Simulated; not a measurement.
**Geometry relaxation of Cu13Ni3 (part 1 of 3)**

The run: geometry relaxation of Cu13Ni3 (Fmmm, 16 atoms in the cell). Method and program: DFT PBE, scalar-relativistic, plane waves, PAW, no spin polarisation.

The structure was built on a prototype by a generator; it need not be a known phase.

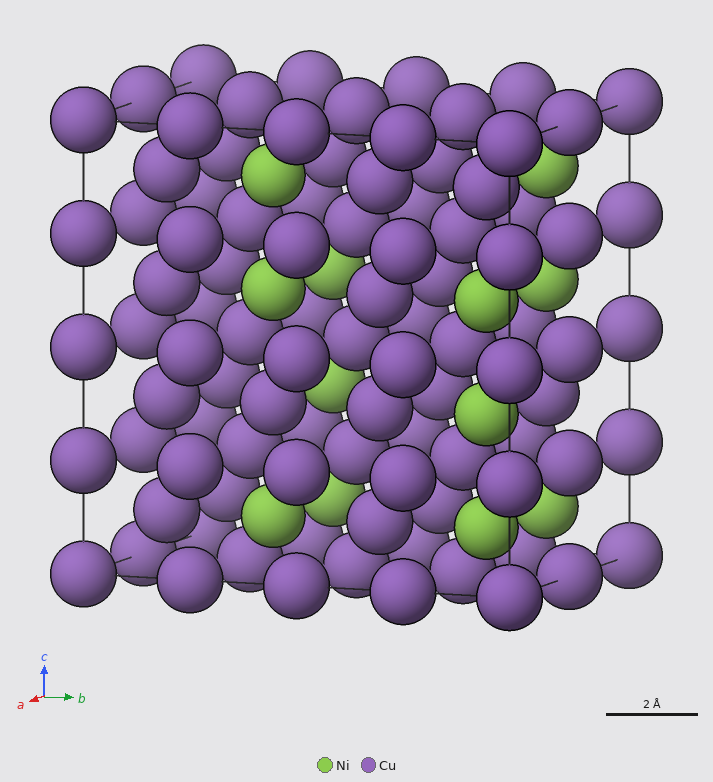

Fig. 1: The input geometry (spheres-only view of the cell 4 times as large as that of the calculation, set on its symmetry axes, seen slightly off an axis).

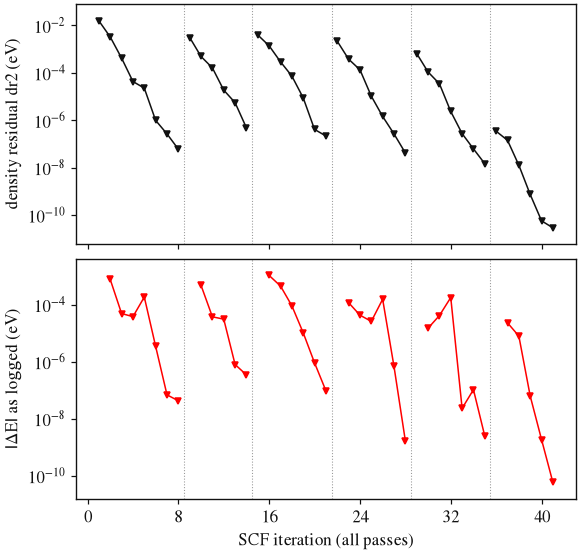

Fig. 2: Convergence of the self-consistent field: density residual dr2 and size of the energy change against the SCF iteration. The dotted lines part the SCF passes of the relaxation: geometry steps, rejected trials and re-solves on a re-selected basis. The 6 passes take 6 to 8 iterations each, 41 in all.

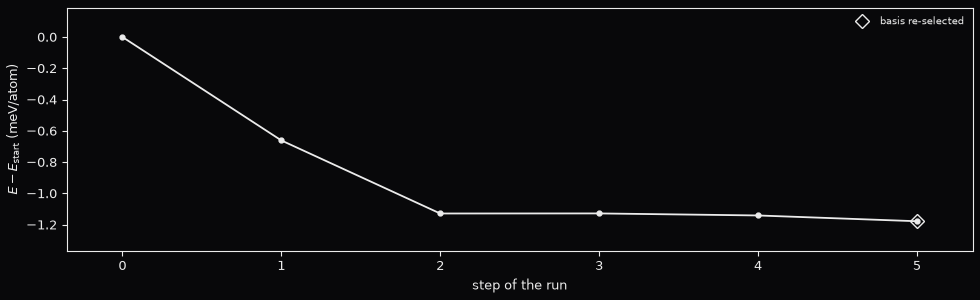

Fig. 3: Progress of the relaxation, step by step (the first geometry is step 0 here and step 1 in the log).

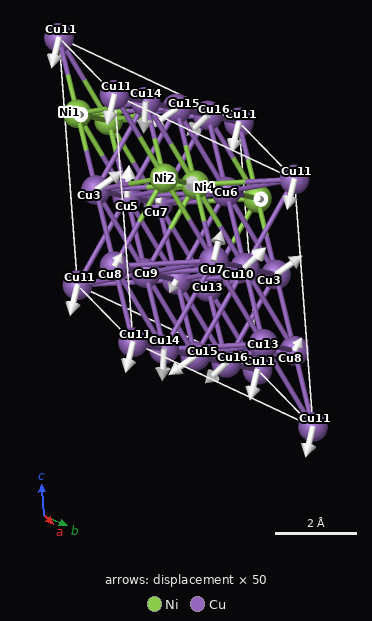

Fig. 4: The starting structure with the displacements (without the part carried along by the change of the cell) as white arrows, magnified 50 times (ball-and-stick view of the cell of the calculation, seen slightly off an axis). The largest moves relative to the cell, 0.017 Å, are those of 8 atoms (Cu3, Cu5, Cu7, Cu10 and others). By element the largest moves are Cu 0.017 Å, Ni 0.012 Å. Cell: a = b 6.232 → 6.241 Å (+0.2 %), c 6.232 → 6.242 Å (+0.2 %), α 109.5° → 109.2°, β 109.5° → 109.2°, γ 109.5° → 110.0°. Volume +0.5 %. Among the contacts that change: Cu10–Cu15 2.544 → 2.587 Å, Ni1–Cu6 2.544 → 2.569 Å, Cu11–Cu14 2.544 → 2.566 Å, Cu3–Ni4 2.544 → 2.524 Å. The space group stays Fmmm (No. 69). After 4 geometry steps the energy has fallen by 1.1 meV per atom. Largest force component: 0.16 eV/Å at the start, 0.00068 eV/Å at the end. The pressure goes from 0.68 to 0.00 GPa. A last SCF at the same geometry on a re-selected plane-wave basis shifts the energy by next to nothing (0.0 meV per atom). (Atoms are counted from 1 in the order of the input.)

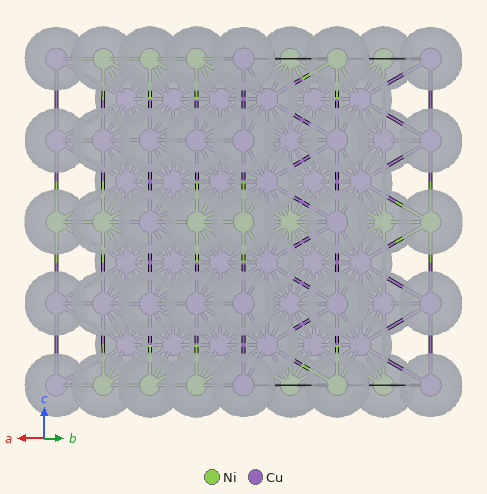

Fig. 5: Isosurface of the valence pseudo-density at 0.4 e/Å³ (grey), seen along [110]. Sticks mark near contacts. The outline is the cell set on symmetry axes. At this value the density breaks into separate islands; it holds about 90 % of the electrons treated as valence (semicore included). It is pinched off along the Cu–Ni (2.52 Å), Cu–Cu (2.53 Å), Ni–Ni (2.54 Å) and Cu–Ni (2.57 Å) contacts. On the grid the lowest density along these lines, outside the cores, is 0.29 e/Å³ (Cu–Ni, 2.52 Å), 0.28 e/Å³ (Cu–Cu, 2.53 Å), 0.29 e/Å³ (Ni–Ni, 2.54 Å) and 0.27 e/Å³ (Cu–Ni, 2.57 Å). In a PAW calculation such maps are meaningful between the atoms, not at the nuclei.

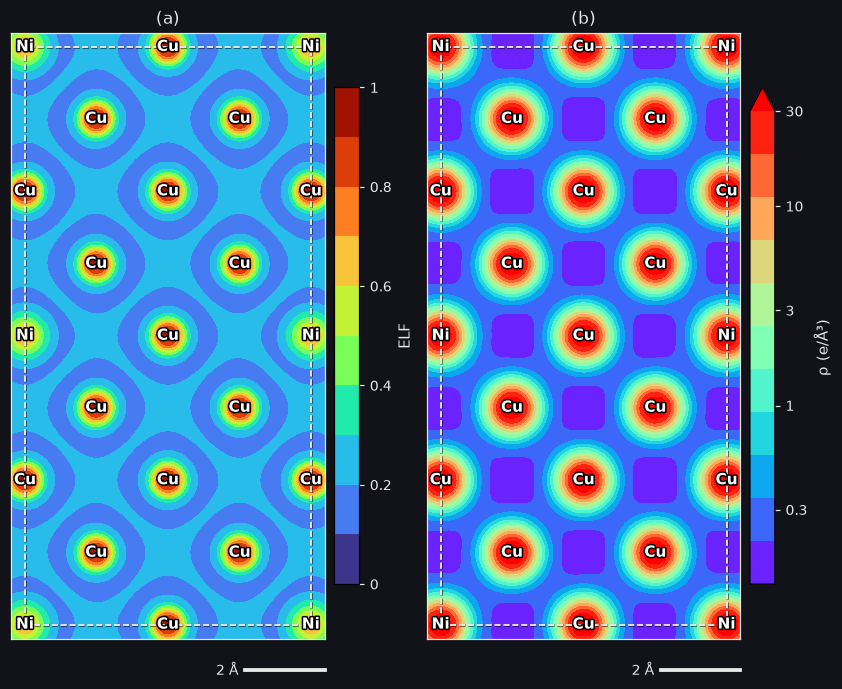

Fig. 6: (a) ELF; (b) valence pseudo-density on the (011) plane of the conventional cell. Atoms in the plane: Ni and Cu. Cu–Ni (2.53 Å): ρ is about 0.29 e/Å³ halfway; the ELF is about 0.25 at the midpoint (no shared electron pair). Cu–Cu (2.54 Å): ρ at the midpoint is about 0.27 e/Å³; the ELF is about 0.20 at the midpoint; no localised pair between them. Away from the nuclei the density in this plane falls to 0.13 e/Å³ at its lowest. The strong features right at Ni and Cu lie inside the PAW spheres (semicore, d or f shells) and say nothing about bonding.

The input and output of the run follow.

## Input
```yaml
crystal:
  lattice:
    - [-3.59791312, 3.59791312, -3.59791312]
    - [3.59791312, 3.59791312, 3.59791312]
    - [3.59791312, -3.59791312, -3.59791312]
  atoms:
    - { symbol: Ni, position: [0.25, 0.0, 0.75] }
    - { symbol: Ni, position: [0.0, 0.25, 0.75] }
    - { symbol: Cu, position: [0.5, 0.0, 0.5] }
    - { symbol: Ni, position: [0.75, 0.5, 0.75] }
    - { symbol: Cu, position: [0.25, 0.25, 0.5] }
    - { symbol: Cu, position: [0.5, 0.75, 0.75] }
    - { symbol: Cu, position: [0.0, 0.5, 0.5] }
    - { symbol: Cu, position: [0.75, 0.0, 0.25] }
    - { symbol: Cu, position: [0.5, 0.25, 0.25] }
    - { symbol: Cu, position: [0.75, 0.75, 0.5] }
    - { symbol: Cu, position: [0.0, 0.0, 0.0] }
    - { symbol: Cu, position: [0.25, 0.5, 0.25] }
    - { symbol: Cu, position: [0.0, 0.75, 0.25] }
    - { symbol: Cu, position: [0.75, 0.25, 0.0] }
    - { symbol: Cu, position: [0.5, 0.5, 0.0] }
    - { symbol: Cu, position: [0.25, 0.75, 0.0] }
basis:
  ecutwfc: 420
kpoints:
  mp_grid: { grid: [8, 8, 8] }
hamiltonian:
  xc: pbe
scf:
  occupations: { method: gaussian, width: 0.1 }
output:
  forces: true
  stress: true
  eigenvalues: true
  write_density: true
  write_potential: true
  elf: true
  volumetric_format: npy
relax:
  adjacent_minimum: "off"
  f_tol: 0.005
  max_steps: 80
  cell: { stress_tol: 0.05 }
```

Run as:
```bash
dft run input.yaml --threads 4 --pin off --max-ram 10240MiB --backend cpu --events-out ev --progress --plain --runs-dir out
```

## Log
```
Engine: dft, x86_64-unknown-linux-gnu
Pseudopotentials: kind: paw
Pseudopotential: Ni, paw, valence charge 18, recommended cutoff 420 eV (normal), Ni.paw
Pseudopotential: Cu, paw, valence charge 19, recommended cutoff 420 eV (normal), Cu.paw
Functional definition: PBE
  parameter kappa = 0.804
  parameter beta = 0.06672455060314922
  exchange = pbe_x(kappa = kappa, mu = beta*pi^2/3)
  correlation = pbe_c(beta = beta)
Crystal: 16 atoms, lattice volume = 186.300 Å³
Basis set: ecut = 420 eV, 3589 PW (Γ), exchange–correlation on 90×90×90 points (8 copies of the dense FFT grid, shifted against one another)
Bands: 181, of which v1, the nominal top of the filled ones, is band 151 counted from 1 (150 counted from 0)
Symmetry: 8 space group operations
Space group: Fmmm (ITA 69), of the structure as read, at distance tolerance 5.7e-5 Å
k-points: 95 of 512
Non-local potential: Ni, projectors of the file, l = 0: 3, l = 1: 2, l = 2: 3, l = 3: 1
Non-local potential: Cu, projectors of the file, l = 0: 3, l = 1: 2, l = 2: 3, l = 3: 1
PAW form: soft (Blöchl's): semilocal exchange-correlation on the pseudo side does not see the compensation charge
PAW one-centre angular grid: Ni, 590 points (default); XC on 64 Gauss nodes
PAW one-centre angular grid: Cu, 590 points (default); XC on 64 Gauss nodes
Initial density: superposition of atomic densities (neutral atoms: chi_scale 0, normalization atom), corrected by the library's trained network
Initial wavefunctions: pseudopotential atomic-orbital guess
Functional: x = pbe(κ = 0.804, μ = 0.2195149727645171), c = pbe(β = 0.06672455060314922)
SCF iter   1: F=—  HF=-103646.322109 eV  |F-HF|=—  |Δ(HF+E_count)|=         —  Δρ=3.35e-3  dr2=1.56e-2  ethr=1.77e-3  ⟨swp⟩=4.9  Hψ=54855  notcnv=0  defer=1098
preconditioner: auto → Kerker (q_TF=auto, 2.955 Å⁻¹)  [metal: Δε(μ)=0.007 eV  Ē_g=9.664 eV  σ=0.100 eV  W_gap=0.04  n_scr=78 (ndim 8)  ℏωp=35.8 eV  f_vac=0.000  D(μ)=7.75/eV (n_scr^D=54)]
SCF iter   2: F=—  HF=-103646.321350 eV  |F-HF|=—  |Δ(HF+E_count)|=   7.59e-4  Δρ=1.39e-3  dr2=3.26e-3  ethr=5.18e-6  ⟨swp⟩=2.0  Hψ=31273  notcnv=0  defer=1275
SCF iter   3: F=—  HF=-103646.321301 eV  |F-HF|=—  |Δ(HF+E_count)|=   4.86e-5  Δρ=4.04e-4  dr2=4.19e-4  ethr=1.08e-6  ⟨swp⟩=1.1  Hψ=15122  notcnv=0  defer=1275
SCF iter   4: F=—  HF=-103646.321264 eV  |F-HF|=—  |Δ(HF+E_count)|=   3.78e-5  Δρ=1.32e-4  dr2=4.31e-5  ethr=1.39e-7  ⟨swp⟩=2.1  Hψ=21031  notcnv=0  defer=1275
SCF iter   5: F=—  HF=-103646.321448 eV  |F-HF|=—  |Δ(HF+E_count)|=   1.84e-4  Δρ=1.06e-4  dr2=2.27e-5  ethr=1.43e-8  ⟨swp⟩=2.0  Hψ=29482  notcnv=0  defer=1275
SCF iter   6: F=—  HF=-103646.321445 eV  |F-HF|=—  |Δ(HF+E_count)|=   3.43e-6  Δρ=2.07e-5  dr2=9.88e-7  ethr=7.54e-9  ⟨swp⟩=2.0  Hψ=21647  notcnv=0  defer=1275
SCF iter   7: F=—  HF=-103646.321445 eV  |F-HF|=—  |Δ(HF+E_count)|=   6.86e-8  Δρ=9.83e-6  dr2=2.66e-7  ethr=3.28e-10  ⟨swp⟩=2.0  Hψ=24594  notcnv=0  defer=1275
SCF iter   8: F=-103646.321444 eV  HF=-103646.321445 eV  |F-HF|=6.33e-8  |Δ(HF+E_count)|=   4.24e-8  Δρ=6.01e-6  dr2=6.03e-8  ethr=3.32e-11  ⟨swp⟩=12.5  Hψ=129043  notcnv=0
SCF 1 converged in 8 iterations: F = -103646.321444 eV  dr2 = 6.03e-8
  greatest PAW one-centre occupation: 1.001 electrons in one spin orbital (limit 2), on the Ni atom at site 3 (counted from 0), in its partial waves of l = 1
relax step   1: F+E_penalty+E_count = -103646.32144444 eV  Δ(F+E_penalty+E_count) = +0.000e0 eV  max|allowed force component| = 1.553e-1 eV/Å  Δτ_max = 0.0000 Å  P = +0.682 GPa  Ω = 186.300 Å³  (8 SCF iters, dr2 threshold 1.00e-7 eV, accepted)
Crystal: 16 atoms, lattice volume = 186.731 Å³
Initial density: handed on by an earlier stage of this run
Initial wavefunctions: those handed on with the density
iter 1 solved again at ethr=1.00e-6 eV; its pass at ethr=3.10e-3 eV (dr2=3.01e-3 eV) is discarded
SCF iter   1: F=—  HF=-103646.332490 eV  |F-HF|=—  |Δ(HF+E_count)|=         —  Δρ=1.61e-3  dr2=3.10e-3  ethr=1.00e-6  ⟨swp⟩=2.4  Hψ=69818  notcnv=0
preconditioner: auto → Kerker (q_TF=auto, 2.954 Å⁻¹)  [metal: Δε(μ)=0.001 eV  Ē_g=9.647 eV  σ=0.100 eV  W_gap=0.01  n_scr=78 (ndim 8)  ℏωp=35.7 eV  f_vac=0.000  D(μ)=7.73/eV (n_scr^D=54)]
SCF iter   2: F=—  HF=-103646.332019 eV  |F-HF|=—  |Δ(HF+E_count)|=   4.72e-4  Δρ=6.44e-4  dr2=4.90e-4  ethr=1.00e-6  ⟨swp⟩=1.0  Hψ=17196  notcnv=0
SCF iter   3: F=—  HF=-103646.332056 eV  |F-HF|=—  |Δ(HF+E_count)|=   3.73e-5  Δρ=3.34e-4  dr2=1.62e-4  ethr=1.63e-7  ⟨swp⟩=2.0  Hψ=23709  notcnv=0
SCF iter   4: F=—  HF=-103646.332025 eV  |F-HF|=—  |Δ(HF+E_count)|=   3.09e-5  Δρ=8.21e-5  dr2=1.87e-5  ethr=5.39e-8  ⟨swp⟩=2.3  Hψ=26742  notcnv=0
SCF iter   5: F=—  HF=-103646.332024 eV  |F-HF|=—  |Δ(HF+E_count)|=   7.93e-7  Δρ=4.62e-5  dr2=5.52e-6  ethr=6.20e-9  ⟨swp⟩=2.6  Hψ=28757  notcnv=0
SCF iter   6: F=-103646.332023 eV  HF=-103646.332024 eV  |F-HF|=5.69e-7  |Δ(HF+E_count)|=   3.42e-7  Δρ=9.65e-6  dr2=4.78e-7  ethr=5.32e-10  ⟨swp⟩=7.7  Hψ=116786  notcnv=0
SCF 2 converged in 6 iterations: F = -103646.332023 eV  dr2 = 4.78e-7
relax step   2: F+E_penalty+E_count = -103646.33202346 eV  Δ(F+E_penalty+E_count) = -1.058e-2 eV  max|allowed force component| = 9.823e-2 eV/Å  Δτ_max = 0.0060 Å  P = +0.332 GPa  Ω = 186.731 Å³  energy of the carried Pulay correction = -3.062e-4 eV  (6 SCF iters, dr2 threshold 1.60e-6 eV, accepted)
Crystal: 16 atoms, lattice volume = 187.075 Å³
Basis set: ecut = 420 eV, 3587 PW (Γ), exchange–correlation on 90×90×90 points (8 copies of the dense FFT grid, shifted against one another)
iter 1 solved again at ethr=1.39e-6 eV; its pass at ethr=3.10e-3 eV (dr2=4.17e-3 eV) is discarded
SCF iter   1: F=—  HF=-103646.340921 eV  |F-HF|=—  |Δ(HF+E_count)|=         —  Δρ=2.02e-3  dr2=3.96e-3  ethr=1.39e-6  ⟨swp⟩=2.0  Hψ=70513  notcnv=0
preconditioner: auto → Kerker (q_TF=auto, 2.953 Å⁻¹)  [metal: Δε(μ)=0.005 eV  Ē_g=9.635 eV  σ=0.100 eV  W_gap=0.03  n_scr=78 (ndim 8)  ℏωp=35.7 eV  f_vac=0.000  D(μ)=7.66/eV (n_scr^D=54)]
SCF iter   2: F=—  HF=-103646.339868 eV  |F-HF|=—  |Δ(HF+E_count)|=   1.05e-3  Δρ=1.07e-3  dr2=1.38e-3  ethr=1.32e-6  ⟨swp⟩=1.0  Hψ=17195  notcnv=0
SCF iter   3: F=—  HF=-103646.339420 eV  |F-HF|=—  |Δ(HF+E_count)|=   4.48e-4  Δρ=4.52e-4  dr2=2.93e-4  ethr=4.59e-7  ⟨swp⟩=2.0  Hψ=26032  notcnv=0
SCF iter   4: F=—  HF=-103646.339511 eV  |F-HF|=—  |Δ(HF+E_count)|=   9.11e-5  Δρ=1.33e-4  dr2=7.35e-5  ethr=9.72e-8  ⟨swp⟩=2.0  Hψ=24050  notcnv=0
SCF iter   5: F=—  HF=-103646.339501 eV  |F-HF|=—  |Δ(HF+E_count)|=   1.03e-5  Δρ=6.17e-5  dr2=8.85e-6  ethr=2.44e-8  ⟨swp⟩=1.5  Hψ=18017  notcnv=0
SCF iter   6: F=—  HF=-103646.339500 eV  |F-HF|=—  |Δ(HF+E_count)|=   9.08e-7  Δρ=1.08e-5  dr2=4.12e-7  ethr=2.00e-10  ⟨swp⟩=7.7  Hψ=119674  notcnv=0
SCF iter   7: F=-103646.339500 eV  HF=-103646.339500 eV  |F-HF|=2.50e-7  |Δ(HF+E_count)|=   9.55e-8  Δρ=1.19e-5  dr2=2.17e-7  ethr=1.37e-10  ⟨swp⟩=7.9  Hψ=107929  notcnv=0
SCF 3 converged in 7 iterations: F = -103646.339500 eV  dr2 = 2.17e-7
relax step   3: F+E_penalty+E_count = -103646.33949981 eV  Δ(F+E_penalty+E_count) = -7.476e-3 eV  max|allowed force component| = 4.576e-3 eV/Å  Δτ_max = 0.0109 Å  P = +0.100 GPa  Ω = 187.075 Å³  energy of the carried Pulay correction = -5.499e-4 eV  (7 SCF iters, dr2 threshold 6.03e-7 eV, accepted)
Crystal: 16 atoms, lattice volume = 187.356 Å³
Basis set: ecut = 420 eV, 3627 PW (Γ), exchange–correlation on 90×90×90 points (8 copies of the dense FFT grid, shifted against one another)
iter 1 solved again at ethr=7.11e-7 eV; its pass at ethr=3.10e-3 eV (dr2=2.14e-3 eV) is discarded
```

The PBE cell relaxation behind this (16 atoms in its input) took 5.7 min on 4 threads of Intel Xeon Platinum 8259CL (Skylake/Cascade Lake), with a peak memory of 2.7 GiB. The host was shared, so the time is rough. The program was a development build.
